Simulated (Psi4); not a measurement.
**PH2 (SMILES [PH2]): UCAM-B3LYP/def2-TZVPD (density fitting with cc-pvqz-jkfit, sweep point 5)**

What is the vertical ionisation energy of PH2 at UCAM-B3LYP/def2-TZVPD (density fitting with cc-pvqz-jkfit, sweep point 5)? Input form: a Python script.

The results are computed with Psi4 1.11.

2 further runs of the same task are left out: 2 set aside as unsound or not needed.

## Step 1: Starting point

PH2: 3 atoms, total charge 0, spin state doublet. SMILES: `[PH2]`. The shape is that of a GFN2-xTB optimisation.

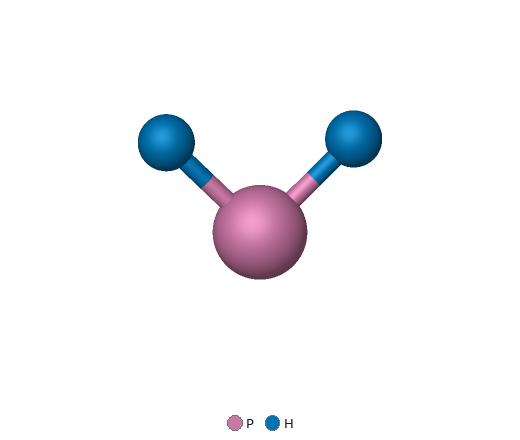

Viewed from a chosen angle; phosphorus pink, hydrogen blue.

## Step 2: A single-point energy at UCAM-B3LYP/def2-TZVPD (density fitting with cc-pvqz-jkfit, sweep point 5)

File run.py:

```python
import psi4

psi4.set_memory('1600 MB')
psi4.set_num_threads(1)
psi4.set_output_file('h2p.out', False)

molecule = psi4.geometry("""
0 2
P      0.514470    -0.302750     0.252680
H      0.111510     1.027360     0.172420
H     -0.625980    -0.724620    -0.425100
symmetry c1
""")

psi4.set_options({
    'basis': 'def2-TZVPD',
    'reference': 'uks',
    'puream': True,
    'scf_type': 'df',
    'dft_radial_points': 99,
    'dft_spherical_points': 590,
    'df_basis_scf': 'cc-pvqz-jkfit',
    'maxiter': 150,
})

energy_value = psi4.energy("CAM-B3LYP")
print(f'total energy {energy_value:.8f} hartree = {energy_value * 27.211386:.5f} eV')
for k, v in sorted(psi4.core.scalar_variables().items()):
    print(f'{k:45s} {v:18.10f}')
```

Started as:

```
$ python run.py
```

h2p.out:

```text
[...]
  Running in c1 symmetry.
[...]
  Nuclear repulsion =   11.669271134122123
[...]
  Multiplicity = 2
[...]
  Nalpha       = 9
  Nbeta        = 8
[...]
    Number of basis functions: 61
[...]
   @DF-UKS iter   1:  -342.49240888704492   -3.50421e-01   5.40296e-03 DIIS/ADIIS
[...]
   @DF-UKS iter   7:  -342.51974947741257   -5.66724e-08   5.67755e-07 DIIS
[...]
   @S^2 Observed:                7.556097621E-01
[...]
    Orbital Energies [Eh]
    ---------------------
    Alpha Occupied:
       1A    -77.141796     2A     -6.629712     3A     -4.796794
       4A     -4.789667     5A     -4.786427     6A     -0.722848
       7A     -0.456269     8A     -0.373017     9A     -0.310121
    Alpha Virtual:
      10A      0.036488    11A      0.062656    12A      0.113343
      13A      0.137895    14A      0.138413    15A      0.139392
      16A      0.142391    17A      0.162272    18A      0.225374
      19A      0.234371    20A      0.245691    21A      0.288363
      22A      0.298291    23A      0.301268    24A      0.372521
      25A      0.416874    26A      0.434234    27A      0.441977
[...]
  @DF-UKS Final Energy:  -342.51974947741257
   => Energetics <=
    Nuclear Repulsion Energy =             11.6692711341221234
    One-Electron Energy =                -496.1956224276625562
    Two-Electron Energy =                 160.1903995028204974
    DFT Exchange-Correlation Energy =     -18.1837976866926034
    Empirical Dispersion Energy =           0.0000000000000000
    VV10 Nonlocal Energy =                  0.0000000000000000
    Total Energy =                       -342.5197494774125744
[...]
 Multipole Moments:
 ------------------------------------------------------------------------------------
     Multipole            Electronic (a.u.)      Nuclear  (a.u.)        Total (a.u.)
 ------------------------------------------------------------------------------------
 L = 1.  Multiply by 2.5417464519 to convert [e a0] to [Debye]
 Dipole X            :          1.3492657           -1.5599025           -0.2106368
 Dipole Y            :         -0.7167170            0.8286003            0.1118833
 Dipole Z            :          0.0000000            0.0000000            0.0000000
 Magnitude           :                                                    0.2385073
[...]
```

On the terminal:

```text
total energy -342.51974948 hartree = -9320.43712 eV
CURRENT ENERGY                                   -342.5197494774
CURRENT REFERENCE ENERGY                         -342.5197494774
DD SOLVATION ENERGY                                 0.0000000000
DFT FUNCTIONAL TOTAL ENERGY                      -342.5197494774
DFT TOTAL ENERGY                                 -342.5197494774
DFT VV10 ENERGY                                     0.0000000000
DFT XC ENERGY                                     -18.1837976867
GRID ELECTRONS ALPHA                                9.0000000418
GRID ELECTRONS BETA                                 8.0000000434
GRID ELECTRONS TOTAL                               17.0000000852
NUCLEAR REPULSION ENERGY                           11.6692711341
ONE-ELECTRON ENERGY                              -496.1956224277
PCM POLARIZATION ENERGY                             0.0000000000
PE ENERGY                                           0.0000000000
SCF ITERATION ENERGY                             -342.5197494774
SCF ITERATIONS                                      7.0000000000
SCF TOTAL ENERGY                                 -342.5197494774
TWO-ELECTRON ENERGY                               160.1903995028
XC GRID RADIAL POINTS                              99.0000000000
XC GRID SPHERICAL POINTS                          590.0000000000
XC GRID TOTAL POINTS                           169729.0000000000
```

It took 6.6 s on 1 thread of Intel Xeon Platinum 8488C (Sapphire Rapids), shared host; peak memory 0.52 GiB.

## Step 3: The singlet cation, same level

File job.py:

```python
import psi4

psi4.set_memory('1600 MB')
psi4.set_num_threads(1)
psi4.core.set_output_file('run.log', False)

geom = psi4.geometry("""
1 1
P      0.514470    -0.302750     0.252680
H      0.111510     1.027360     0.172420
H     -0.625980    -0.724620    -0.425100
symmetry c1
""")

options = {'basis': 'def2-TZVPD', 'reference': 'rks', 'puream': True, 'scf_type': 'df', 'dft_radial_points': 99, 'dft_spherical_points': 590, 'df_basis_scf': 'cc-pvqz-jkfit'}
psi4.set_options(options)

e = psi4.energy("cam-b3lyp")
print('E =', round(e, 9))
for k, v in sorted(psi4.core.scalar_variables().items()):
    print(f'{k:45s} {v:18.10f}')
```

Started as:

```
$ python job.py
```

run.log:

```text
[...]
  Running in c1 symmetry.
[...]
  Nuclear repulsion =   11.669271134122123
[...]
  Multiplicity = 1
[...]
  Nalpha       = 8
  Nbeta        = 8
[...]
    Number of basis functions: 61
[...]
   @DF-RKS iter   1:  -342.14254134650901   -5.53197e-04   3.90233e-03 DIIS/ADIIS
[...]
   @DF-RKS iter   6:  -342.15464367870675   -1.04892e-07   5.40217e-07 DIIS
[...]
    Orbital Energies [Eh]
    ---------------------
    Doubly Occupied:
       1A    -77.525333     2A     -7.005431     3A     -5.175877
       4A     -5.162414     5A     -5.159014     6A     -1.029445
       7A     -0.759747     8A     -0.676482
[...]
  @DF-RKS Final Energy:  -342.15464367870675
   => Energetics <=
    Nuclear Repulsion Energy =             11.6692711341221234
    One-Electron Energy =                -490.2064009841404300
    Two-Electron Energy =                 154.3918320643346931
    DFT Exchange-Correlation Energy =     -18.0093458930231449
    Empirical Dispersion Energy =           0.0000000000000000
    VV10 Nonlocal Energy =                  0.0000000000000000
    Total Energy =                       -342.1546436787067478
[...]
 Multipole Moments:
 ------------------------------------------------------------------------------------
     Multipole            Electronic (a.u.)      Nuclear  (a.u.)        Total (a.u.)
 ------------------------------------------------------------------------------------
 L = 1.  Multiply by 2.5417464519 to convert [e a0] to [Debye]
 Dipole X            :          1.1763002           -1.5599025           -0.3836023
 Dipole Y            :         -0.6248368            0.8286003            0.2037635
 Dipole Z            :          0.0000000            0.0000000            0.0000000
 Magnitude           :                                                    0.4343619
[...]
```

The script printed:

```text
E = -342.154643679
CURRENT ENERGY                                   -342.1546436787
CURRENT REFERENCE ENERGY                         -342.1546436787
DD SOLVATION ENERGY                                 0.0000000000
DFT FUNCTIONAL TOTAL ENERGY                      -342.1546436787
DFT TOTAL ENERGY                                 -342.1546436787
DFT VV10 ENERGY                                     0.0000000000
DFT XC ENERGY                                     -18.0093458930
GRID ELECTRONS ALPHA                                8.0000000418
GRID ELECTRONS BETA                                 8.0000000418
GRID ELECTRONS TOTAL                               16.0000000836
NUCLEAR REPULSION ENERGY                           11.6692711341
ONE-ELECTRON ENERGY                              -490.2064009841
PCM POLARIZATION ENERGY                             0.0000000000
PE ENERGY                                           0.0000000000
SCF ITERATION ENERGY                             -342.1546436787
SCF ITERATIONS                                      6.0000000000
SCF TOTAL ENERGY                                 -342.1546436787
TWO-ELECTRON ENERGY                               154.3918320643
XC GRID RADIAL POINTS                              99.0000000000
XC GRID SPHERICAL POINTS                          590.0000000000
XC GRID TOTAL POINTS                           169729.0000000000
```

Wall time 5.1 s (1 thread of Intel Xeon Platinum 8488C (Sapphire Rapids), shared host); peak memory 0.52 GiB.

## Step 4: Results

At UCAM-B3LYP/def2-TZVPD (density fitting with cc-pvqz-jkfit, sweep point 5):

| quantity | value |
| --- | --- |
| doublet PH2: total energy | -342.51975 Eh |
| doublet PH2: dipole moment | 0.61 D |
| doublet PH2: HOMO energy (highest over α and β) | -8.44 eV |
| doublet PH2: LUMO energy (lowest over α and β) | -2.06 eV |
| doublet PH2: ⟨S²⟩ | 0.756 |
| singlet cation: total energy | -342.15464 Eh |
| singlet cation: HOMO energy | -18.41 eV |
| singlet cation: LUMO energy | -11.41 eV |
| singlet cation: HOMO–LUMO gap | 7.00 eV |
| vertical ionisation energy (to the singlet cation) | 9.935 eV |

**Reading.** Removing an electron at fixed nuclei costs 9.94 eV (959 kJ/mol). Only the singlet of the ionised species was computed; a triplet could lie lower.
